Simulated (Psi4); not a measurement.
**BSiH3ClO (SMILES [SiH3]O[B]Cl): UTPSSh/cc-pVDZ**

What is the energy change on altering one bond length of BSiH3ClO at UTPSSh/cc-pVDZ? 

Program for the calculation: Psi4 1.11.

2 further runs of the same task are left out: 2 set aside as unsound or not needed.

## Step 1: The system as given

The species is BSiH3ClO (7 atoms), meant as a doublet with charge 0. SMILES: `[SiH3]O[B]Cl`. The shape is that of a PBE0-D4/def2-TZVP optimisation. This is one conformer, not always the lowest.

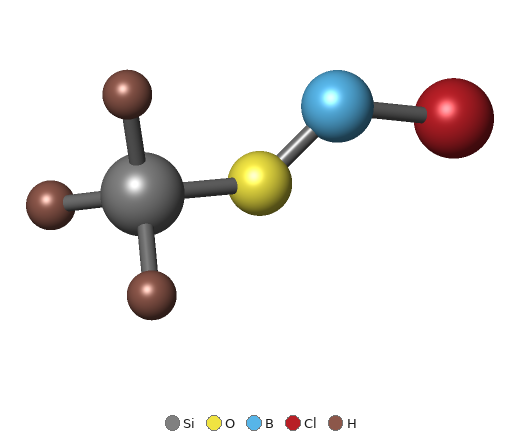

The structure, seen from a chosen angle (silicon grey, oxygen yellow, boron blue, chlorine red, hydrogen brown).

## Step 2: Energy and forces at UTPSSh/cc-pVDZ

Input file job.in:

```
memory 2200 mb

molecule molecule1 {
  0 2
  Si    -1.08281307     1.46529364     0.70826935
  O      0.08484870    -1.22529842    -0.44144002
  B      2.37387396    -1.96928359    -1.12741061
  Cl     3.03301043    -4.98282985    -2.30376512
  H     -2.27012799     0.86322689     3.16736996
  H      0.97434279     3.33839017     1.02271978
  H     -2.99767255     2.38181081    -1.11191485
  units bohr
  symmetry c1
  no_reorient
  no_com
}

set basis cc-pVDZ
set reference uks
set puream true
set e_convergence 1e-09
set d_convergence 1e-08
set scf_type pk
set dft_radial_points 99
set dft_spherical_points 590
set maxiter 100

e_tot = gradient("tpssh")
```

Command:

```bash
$ psi4 -i job.in -o job.out -n 1
```

job.out, shortened:

```text
[...]
  Running in c1 symmetry.
[...]
  Nuclear repulsion =  174.532066936539934
[...]
  Multiplicity = 2
[...]
  Nalpha       = 24
  Nbeta        = 23
[...]
    Number of basis functions: 79
[...]
   @UKS iter   1:  -851.49524583026243   -2.46773e-01   8.04939e-03 DIIS/ADIIS
[...]
   @UKS iter  13:  -851.66097192188238   -9.09495e-13   4.82084e-09 DIIS
[...]
   @S^2 Observed:                7.529588995E-01
[...]
    Orbital Energies [Eh]
    ---------------------
    Alpha Occupied:
       1A   -101.387823     2A    -66.053889     3A    -19.110896
       4A     -9.380459     5A     -7.126966     6A     -7.120577
       7A     -7.119323     8A     -6.791207     9A     -5.270913
      10A     -3.621412    11A     -3.616978    12A     -3.616935
      13A     -1.034517    14A     -0.818462    15A     -0.598350
      16A     -0.486600    17A     -0.438602    18A     -0.418819
      19A     -0.418754    20A     -0.348230    21A     -0.347045
      22A     -0.316689    23A     -0.316000    24A     -0.192748
    Alpha Virtual:
      25A     -0.035206    26A     -0.002175    27A      0.052215
[...]
  @UKS Final Energy:  -851.66097192188238
   => Energetics <=
    Nuclear Repulsion Energy =            174.5320669365399340
    One-Electron Energy =               -1521.9418028353288719
    Two-Electron Energy =                 552.6897894343005646
    DFT Exchange-Correlation Energy =     -56.9410254573938985
    Empirical Dispersion Energy =           0.0000000000000000
    VV10 Nonlocal Energy =                  0.0000000000000000
    Total Energy =                       -851.6609719218823784
[...]
 Multipole Moments:
 ------------------------------------------------------------------------------------
     Multipole            Electronic (a.u.)      Nuclear  (a.u.)        Total (a.u.)
 ------------------------------------------------------------------------------------
 L = 1.  Multiply by 2.5417464519 to convert [e a0] to [Debye]
 Dipole X            :        -45.1307141           44.6564960           -0.4742181
 Dipole Y            :         77.8893225          -77.2593739            0.6299486
 Dipole Z            :         35.6454607          -35.3386345            0.3068262
 Magnitude           :                                                    0.8460853
[...]
  -Total Gradient:
     Atom            X                  Y                   Z
    ------   -----------------  -----------------  -----------------
       1        0.008963073547    -0.021883785410    -0.009327126443
       2        0.004546711209     0.019755420137     0.006053364760
       3       -0.013444853652    -0.006251443521     0.000297610671
       4       -0.001465901437     0.010543609821     0.003957436023
       5        0.001248113865     0.000700816548    -0.002315620786
       6       -0.001805862540    -0.002136076415    -0.000443233885
       7        0.001949336358    -0.000725619590     0.001781307226
[...]
```

Wall time 2.3 min (1 thread of Intel Xeon Platinum 8259CL at 2.50GHz (Skylake/Cascade Lake), shared host); peak memory 1.3 GiB.

## Step 3: The distorted shape at the same level

Input file run.py:

```python
import numpy as np
from ase.calculators.psi4 import Psi4
from ase import Atoms

atoms = Atoms(['Si', 'O', 'B', 'Cl', 'H', 'H', 'H'], positions=[
    [-0.677643, 1.253824, 0.561556],
    [-0.059743, -0.169976, -0.046844],
    [1.151557, -0.563676, -0.409844],
    [1.605000, -2.636800, -1.219100],
    [-1.305943, 0.935224, 1.862856],
    [0.410957, 2.245024, 0.727956],
    [-1.690943, 1.738824, -0.401644],
])
calc = Psi4(atoms=atoms, method='tpssh', basis='cc-pVDZ', memory='2200MB', num_threads=1, charge=0, multiplicity=2, label='bclh3osi', reference='uks')
calc.psi4.set_options({'puream': True, 'e_convergence': 1e-09, 'd_convergence': 1e-08, 'scf_type': 'pk', 'dft_radial_points': 99, 'dft_spherical_points': 590, 'maxiter': 100})
atoms.calc = calc

forces = atoms.get_forces()
print(f'energy: {atoms.get_potential_energy():.6f} eV')
print('forces / eV A^-1')
print(np.round(forces, 5))
```

Command:

```bash
$ python run.py
```

bclh3osi.dat, shortened:

```text
[...]
  Running in c1 symmetry.
[...]
  Nuclear repulsion =  161.107110715027261
[...]
  Multiplicity = 2
[...]
  Nalpha       = 24
  Nbeta        = 23
[...]
    Number of basis functions: 79
[...]
   @UKS iter   1:  -851.46823005192891   -5.09104e-01   7.80495e-03 ADIIS/DIIS
[...]
   @UKS iter  14:  -851.62095777242621   -7.95808e-13   3.46497e-09 DIIS
[...]
   @S^2 Observed:                7.577811291E-01
[...]
  @UKS Final Energy:  -851.62095777242621
   => Energetics <=
    Nuclear Repulsion Energy =            161.1071107150272610
    One-Electron Energy =               -1495.1066912369865349
    Two-Electron Energy =                 539.2139117486016175
    DFT Exchange-Correlation Energy =     -56.8352889990686947
    Empirical Dispersion Energy =           0.0000000000000000
    VV10 Nonlocal Energy =                  0.0000000000000000
    Total Energy =                       -851.6209577724262090
[...]
 Multipole Moments:
 ------------------------------------------------------------------------------------
     Multipole            Electronic (a.u.)      Nuclear  (a.u.)        Total (a.u.)
 ------------------------------------------------------------------------------------
 L = 1.  Multiply by 2.5417464519 to convert [e a0] to [Debye]
 Dipole X            :          4.6291518           -5.4895836           -0.8604318
 Dipole Y            :         -6.5472520            8.2267213            1.6794693
 Dipole Z            :         -3.1386302            3.8838579            0.7452277
 Magnitude           :                                                    2.0288727
[...]
  -Total Gradient:
     Atom            X                  Y                   Z
    ------   -----------------  -----------------  -----------------
       1        0.016638769103    -0.032408660229    -0.014394410599
       2       -0.029938663260     0.037214172436     0.018557927748
       3        0.001210051557     0.043171321969     0.014846309002
       4        0.013072503097    -0.049196790443    -0.019634721698
       5        0.000270542211     0.001509544271    -0.001536980598
       6       -0.002131667618    -0.000589813290     0.000159020382
       7        0.000872354845     0.000294334790     0.002002766669
[...]
```

Standard output:

```text
energy: -23173.786628 eV
forces / eV A^-1
[[-0.8556   1.66652  0.74019]
 [ 1.53951 -1.91363 -0.95429]
 [-0.06222 -2.21996 -0.76343]
 [-0.67222  2.5298   1.00966]
 [-0.01391 -0.07762  0.07903]
 [ 0.10961  0.03033 -0.00818]
 [-0.04486 -0.01514 -0.10299]]
```

It took 2.5 min on 1 thread of Intel Xeon Platinum 8259CL at 2.50GHz (Skylake/Cascade Lake), shared host; peak memory 1.4 GiB.

## Step 4: What came out

At UTPSSh/cc-pVDZ:

| quantity | value |
| --- | --- |
| first shape: total energy | -851.66097 Eh |
| first shape: dipole moment | 2.15 D |
| first shape: HOMO energy (highest over α and β) | -5.24 eV |
| first shape: LUMO energy (lowest over α and β) | -2.00 eV |
| first shape: ⟨S²⟩ | 0.753 |
| first shape: largest force on an atom | 1.307 eV/Å |
| distorted shape: total energy | -851.62096 Eh |
| distorted shape: dipole moment | 5.16 D |
| distorted shape: HOMO energy (highest over α and β) | -6.48 eV |
| distorted shape: LUMO energy (lowest over α and β) | -3.56 eV |
| distorted shape: ⟨S²⟩ | 0.758 |
| distorted shape: largest force on an atom | 2.806 eV/Å |
| energy change with the B3–Cl4 bond stretched from 1.747 to 2.271 Å | 1.089 eV |

**Reading.** With the B3–Cl4 bond stretched from 1.747 to 2.271 Å the energy rises by 1.09 eV (25 kcal/mol). The first shape isn't relaxed at this level, so the change isn't measured from a minimum. The largest force (first shape) is 1.31 eV/Å: the shape isn't a stationary point for this species at this level.
